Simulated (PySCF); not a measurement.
# Single-point calculation of CSr (charge −1)

CSr, charge −1, multiplicity 2, computed with UHF/ano-rcc-vdzp, mp2 (PySCF 2.14.0).

Some settings of this run were made unusual or wrong on purpose.

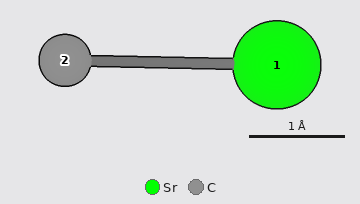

The structure (ball-and-stick view, seen at a tilt; atoms are numbered from 1 in the order of the input). Sticks mark near contacts. Bond lengths as drawn: C–Sr 2.27 Å.

**The input**
```python
from pyscf import gto, scf, mp

mol = gto.M(
    atom='Sr 0 0 0; C 0 0 2.268',
    basis='ano-rcc-vdzp',
    charge=-1,
    spin=1,
    verbose=4,
)
mf = scf.UHF(mol)
mf = mf.sfx2c1e()
mf.damp = 0.95
mf.diis_start_cycle = 8
mf.kernel()
mp.MP2(mf, frozen=10).kernel()
mf.dip_moment()
print('orbital energies (hartree):', [e[max(0, n-3):n+3].round(4) for e, n in zip(mf.mo_energy, mol.nelec)])
```

Run as:
```bash
OMP_NUM_THREADS=1 python input.py
```

**What the program printed**
```
PySCF version 2.14.0

[INPUT] verbose = 4
[INPUT] num. atoms = 2
[INPUT] num. electrons = 45
[INPUT] charge = -1
[INPUT] spin (= nelec alpha-beta = 2S) = 1
[INPUT] symmetry False subgroup None
[INPUT] Mole.unit = angstrom
[INPUT] Symbol           X                Y                Z      unit          X                Y                Z       unit  Magmom
[INPUT]  1 Sr     0.000000000000   0.000000000000   0.000000000000 AA    0.000000000000   0.000000000000   0.000000000000 Bohr   0.0
[INPUT]  2 C      0.000000000000   0.000000000000   2.268000000000 AA    0.000000000000   0.000000000000   4.285898850514 Bohr   0.0

nuclear repulsion = 53.1977090342857
number of shells = 6
number of NR pGTOs = 201
number of NR cGTOs = 45
basis = ano-rcc-vdzp
ecp = {}

******** <class 'pyscf.x2c.sfx2c1e.sfX2C1eUHF'> ********
method = sfX2C1eUHF
initial guess = minao
damping factor = 0.95
level_shift factor = 0
DIIS = <class 'pyscf.scf.diis.CDIIS'>
diis_start_cycle = 8
diis_space = 8
diis_damp = 0
SCF conv_tol = 1e-09
SCF conv_tol_grad = None
SCF max_cycles = 50
direct_scf = True
direct_scf_tol = 1e-13
number electrons alpha = 23  beta = 22

******** <class 'pyscf.x2c.sfx2c1e.SpinFreeX2CHelper'> ********
approx = 1e
xuncontract = 1
Set gradient conv threshold to 3.16228e-05
init E= -3214.81467047165
  alpha nocc = 23  HOMO = -0.108523642584135  LUMO = -0.0727373058658609

WARN: beta  nocc = 22  HOMO -0.108523642632755 >= LUMO -0.108523642584135

WARN: HOMO -0.108523642584135 >= LUMO -0.108523642584135

cycle= 1 E= -3214.84508884362  delta_E= -0.0304  |g|= 0.215  |ddm|= 1.58
  alpha nocc = 23  HOMO = -0.101404770930049  LUMO = -0.0528030320418778
  beta  nocc = 22  HOMO = -0.100274662139705  LUMO = -0.0807592905215857
  HOMO = -0.10027466214  LUMO = -0.0807592905216  gap/eV = 0.53104
cycle= 2 E= -3214.86180809825  delta_E= -0.0167  |g|= 0.18  |ddm|= 0.104
  alpha nocc = 23  HOMO = -0.0958677771971148  LUMO = -0.0344095764205015
  beta  nocc = 22  HOMO = -0.0936661472053155  LUMO = -0.056045993982637
  HOMO = -0.0936661472053  LUMO = -0.0560459939826  gap/eV = 1.02370
cycle= 3 E= -3214.87289307315  delta_E= -0.0111  |g|= 0.155  |ddm|= 0.0783
  alpha nocc = 23  HOMO = -0.091517240668177  LUMO = -0.0173976084247336
  beta  nocc = 22  HOMO = -0.088294743953137  LUMO = -0.0339007350933811
  HOMO = -0.0882947439531  LUMO = -0.0339007350934  gap/eV = 1.48014
cycle= 4 E= -3214.88069762467  delta_E= -0.0078  |g|= 0.137  |ddm|= 0.0616
  alpha nocc = 23  HOMO = -0.0880843298824372  LUMO = -0.00162489956997969
  beta  nocc = 22  HOMO = -0.0838856032202748  LUMO = -0.0139890544769996
  HOMO = -0.0838856032203  LUMO = -0.013989054477  gap/eV = 1.90198
cycle= 5 E= -3214.88647563568  delta_E= -0.00578  |g|= 0.123  |ddm|= 0.0502
  alpha nocc = 23  HOMO = -0.0853779083947463  LUMO = 0.0130320348189394
  beta  nocc = 22  HOMO = -0.080242980775695  LUMO = 0.00393056560803751
  HOMO = -0.0802429807757  LUMO = 0.00393056560804  gap/eV = 2.29048
cycle= 6 E= -3214.89093737939  delta_E= -0.00446  |g|= 0.112  |ddm|= 0.0421
  alpha nocc = 23  HOMO = -0.0832570288389483  LUMO = 0.0266797712478355
  beta  nocc = 22  HOMO = -0.0772223644459493  LUMO = 0.0200408531897904
  HOMO = -0.0772223644459  LUMO = 0.0200408531898  gap/eV = 2.64667
cycle= 7 E= -3214.89450655751  delta_E= -0.00357  |g|= 0.104  |ddm|= 0.0362
  alpha nocc = 23  HOMO = -0.00604876302696455  LUMO = 0.213870686947331
  beta  nocc = 22  HOMO = -0.00263406086024665  LUMO = 0.193839536080724
  HOMO = -0.00263406086025  LUMO = 0.193839536081  gap/eV = 5.34632
cycle= 8 E= -3214.91720559644  delta_E= -0.0227  |g|= 0.0772  |ddm|= 0.437
  alpha nocc = 23  HOMO = -0.00923961518549055  LUMO = 0.204353323637416
  beta  nocc = 22  HOMO = -0.00670863347843786  LUMO = 0.186218014209452
  HOMO = -0.00670863347844  LUMO = 0.186218014209  gap/eV = 5.24980
cycle= 9 E= -3214.92465775458  delta_E= -0.00745  |g|= 0.04  |ddm|= 0.169
  alpha nocc = 23  HOMO = -0.00891556936435167  LUMO = 0.204086392041721
  beta  nocc = 22  HOMO = -0.00823938068521146  LUMO = 0.185696214252307
  HOMO = -0.00823938068521  LUMO = 0.185696214252  gap/eV = 5.27726
cycle= 10 E= -3214.92710111578  delta_E= -0.00244  |g|= 0.0177  |ddm|= 0.0975
  alpha nocc = 23  HOMO = -0.00854701573842798  LUMO = 0.201691653972986
  beta  nocc = 22  HOMO = -0.00908359399911229  LUMO = 0.182958398637295
  HOMO = -0.00854701573843  LUMO = 0.182958398637  gap/eV = 5.21113
cycle= 11 E= -3214.92863303492  delta_E= -0.00153  |g|= 0.00438  |ddm|= 0.138
  alpha nocc = 23  HOMO = -0.0083805628886704  LUMO = 0.201712967590958
  beta  nocc = 22  HOMO = -0.00805909802907445  LUMO = 0.183202598431259
  HOMO = -0.00805909802907  LUMO = 0.183202598431  gap/eV = 5.20450
cycle= 12 E= -3214.92871624105  delta_E= -8.32e-05  |g|= 0.00213  |ddm|= 0.032
  alpha nocc = 23  HOMO = -0.00850272825193987  LUMO = 0.201759818737669
  beta  nocc = 22  HOMO = -0.00813126897835192  LUMO = 0.1831737686486
  HOMO = -0.00813126897835  LUMO = 0.183173768649  gap/eV = 5.20568
cycle= 13 E= -3214.9287379217  delta_E= -2.17e-05  |g|= 0.00113  |ddm|= 0.0199
  alpha nocc = 23  HOMO = -0.00857396731409676  LUMO = 0.201753324821769
  beta  nocc = 22  HOMO = -0.00826528539341798  LUMO = 0.183125686878366
  HOMO = -0.00826528539342  LUMO = 0.183125686878  gap/eV = 5.20801
cycle= 14 E= -3214.92874310485  delta_E= -5.18e-06  |g|= 0.000652  |ddm|= 0.00802
  alpha nocc = 23  HOMO = -0.00854360606697768  LUMO = 0.201747084262508
  beta  nocc = 22  HOMO = -0.00818867437963466  LUMO = 0.183128465316821
  HOMO = -0.00818867437963  LUMO = 0.183128465317  gap/eV = 5.20600
cycle= 15 E= -3214.92874495911  delta_E= -1.85e-06  |g|= 0.000448  |ddm|= 0.00318
  alpha nocc = 23  HOMO = -0.00853238437538195  LUMO = 0.201761816872309
  beta  nocc = 22  HOMO = -0.00818230284864963  LUMO = 0.183124693553806
  HOMO = -0.00818230284865  LUMO = 0.183124693554  gap/eV = 5.20573
cycle= 16 E= -3214.92874656289  delta_E= -1.6e-06  |g|= 0.000227  |ddm|= 0.00478
  alpha nocc = 23  HOMO = -0.00853182887522252  LUMO = 0.201769653234196
  beta  nocc = 22  HOMO = -0.00819519738655639  LUMO = 0.183117692781524
  HOMO = -0.00819519738656  LUMO = 0.183117692782  gap/eV = 5.20589
cycle= 17 E= -3214.92874706895  delta_E= -5.06e-07  |g|= 0.000113  |ddm|= 0.00315
  alpha nocc = 23  HOMO = -0.00853830897399277  LUMO = 0.20177417728857
  beta  nocc = 22  HOMO = -0.00817893029868921  LUMO = 0.183121417012433
  HOMO = -0.00817893029869  LUMO = 0.183121417012  gap/eV = 5.20555
cycle= 18 E= -3214.92874720676  delta_E= -1.38e-07  |g|= 4.22e-05  |ddm|= 0.00209
  alpha nocc = 23  HOMO = -0.00854641293364478  LUMO = 0.201770246531846
  beta  nocc = 22  HOMO = -0.00817994824293988  LUMO = 0.183118965632189
  HOMO = -0.00817994824294  LUMO = 0.183118965632  gap/eV = 5.20551
cycle= 19 E= -3214.92874721678  delta_E= -1e-08  |g|= 2.81e-05  |ddm|= 0.00033
  alpha nocc = 23  HOMO = -0.00855038663526386  LUMO = 0.201768479738155
  beta  nocc = 22  HOMO = -0.00818047546774214  LUMO = 0.183119577634832
  HOMO = -0.00818047546774  LUMO = 0.183119577635  gap/eV = 5.20554
cycle= 20 E= -3214.92874722247  delta_E= -5.69e-09  |g|= 1.66e-05  |ddm|= 0.000331
  alpha nocc = 23  HOMO = -0.00854969562464158  LUMO = 0.201767943418375
  beta  nocc = 22  HOMO = -0.00818095885062076  LUMO = 0.183120828817998
  HOMO = -0.00818095885062  LUMO = 0.183120828818  gap/eV = 5.20559
cycle= 21 E= -3214.92874722487  delta_E= -2.39e-09  |g|= 8.73e-06  |ddm|= 0.000274
  alpha nocc = 23  HOMO = -0.00854856169187435  LUMO = 0.201768610926992
  beta  nocc = 22  HOMO = -0.00818240093929257  LUMO = 0.183122572770684
  HOMO = -0.00818240093929  LUMO = 0.183122572771  gap/eV = 5.20567
cycle= 22 E= -3214.92874722572  delta_E= -8.54e-10  |g|= 4.6e-06  |ddm|= 0.000185
  alpha nocc = 23  HOMO = -0.00854788957437713  LUMO = 0.201769098409085
  beta  nocc = 22  HOMO = -0.00818277846839632  LUMO = 0.18312316517811
  HOMO = -0.0081827784684  LUMO = 0.183123165178  gap/eV = 5.20570
```

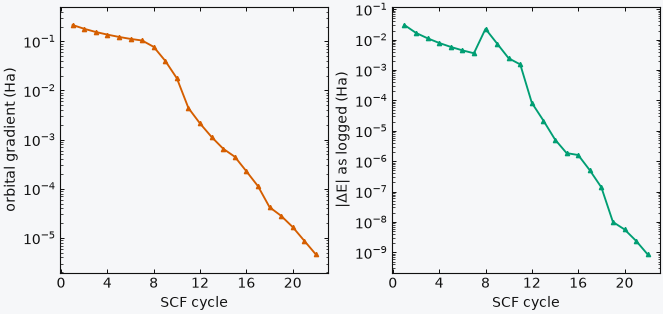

Convergence of the self-consistent field: orbital gradient and size of the energy change against the SCF cycle. The residual falls at every step.

```
Extra cycle  E= -3214.92874722585  delta_E= -1.31e-10  |g|= 3.56e-06  |ddm|= 4.11e-05
converged SCF energy = -3214.92874722585  <S^2> = 0.76378318  2S+1 = 2.013736

******** <class 'pyscf.mp.ump2.UMP2'> ********
nocc = (np.int64(13), np.int64(12)), nmo = (35, 35)
frozen orbitals 10
E(UMP2) = -3215.18591604894  E_corr = -0.257168823088032
E(SCS-UMP2) = -3215.17621202905  E_corr = -0.247464803199746
E_corr(same-spin) = -0.0705435975067996
E_corr(oppo-spin) = -0.186625225581232
Dipole moment(X, Y, Z, Debye): -0.00000,  0.00000,  0.16872
orbital energies (hartree): [array([-0.1924, -0.1245, -0.0085,  0.193 ,  0.1998,  0.2153]), array([-0.4359, -0.0905, -0.0082,  0.1831,  0.2018,  0.2196])]
```

**Outcome**

- outcome: converged
- SCF energy: −3214.928747 hartree
- ⟨S²⟩: 0.764
- hardware: 1 CPU thread, shared host
- wall time: 4.2 s

**Diagnosis**

Some settings of this run were drawn to be unusual or wrong. It converged; results that depend on the unusual settings are not reference values.

Hardware: one thread of Arm Neoverse V1. The machine was shared with other jobs.
